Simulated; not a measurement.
# States layer by layer in Cl/Hf(0001)

The density of states of Cl/Hf(0001), projected onto the atoms of each layer (PBE, 6 × 6 k-points in the plane). Symbols along the top name the layers, the dashed line is the Fermi level. The brightest or darkest 1 % of values share one colour.

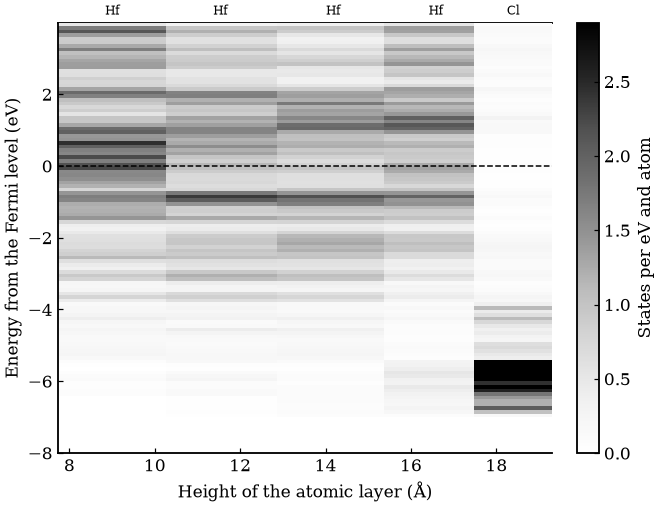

The filled Cl states in this window gather around −5.8 eV: 68 % of them lie within 0.75 eV of it. Within 1 eV of the Fermi level the Hf layer at 9.0 Å has the most states, 1.69 per eV and atom, and the Cl layer at 18.4 Å the fewest, 0.07. There is one Cl atom to 17.7 Å² of surface. Cl sits on the upper face alone, in fcc hollows; whether it would rather sit elsewhere isn't told here. The lower face is bare. Spin–orbit coupling is left out.

Unless a measurement is named, the values are calculated.

Measured cost: 15 min on 4 threads of Arm Neoverse V1, shared host (relaxation of atoms and DOS, PBE, Hf8Cl, 18 atoms, k-mesh 6×6×1, cutoff 420 eV).
